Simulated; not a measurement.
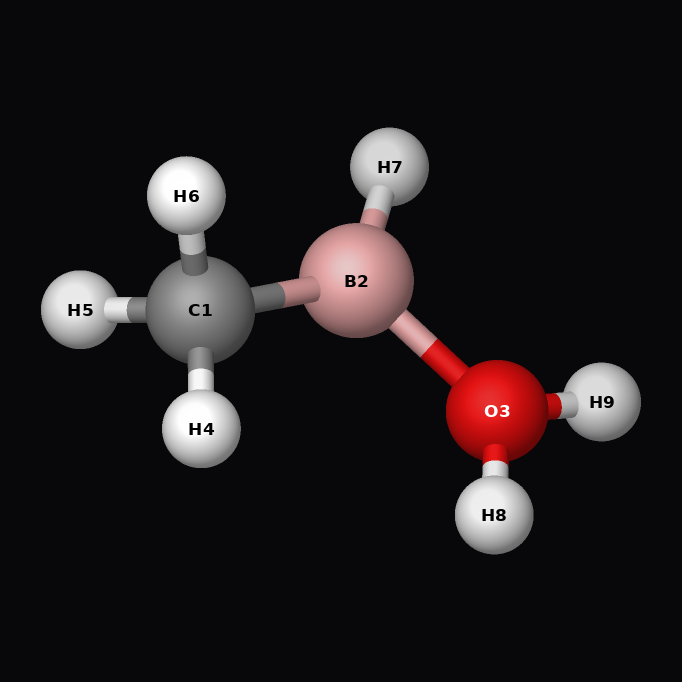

Numbered structure. State: charge +1, singlet. The computed structure is the end point of a PBE0-D4/def2-TZVP optimisation. No frequency run is at hand to confirm it as a minimum.

> Describe the coordination of atom 1.

C1 has 4 neighbours (B2 at 1.52, H4 at 1.09, H5 at 1.10, H6 at 1.10 Å); the arrangement is tetrahedral.

> How are the neighbours of atom 3 arranged?

O3 has 3 neighbours (B2 at 1.46, H8 at 0.97, H9 at 0.97 Å); the arrangement is trigonal planar.

> How are the neighbours of atom 2 arranged?

B2 has 3 neighbours (C1 at 1.52, O3 at 1.46, H7 at 1.18 Å); the arrangement is trigonal planar.

Time and hardware: the PBE0-D4/def2-TZVP run behind this (9 atoms in its input) took 14 s of wall time on 2 threads of Arm Neoverse V1. The host was shared with other jobs. The program was a development build.
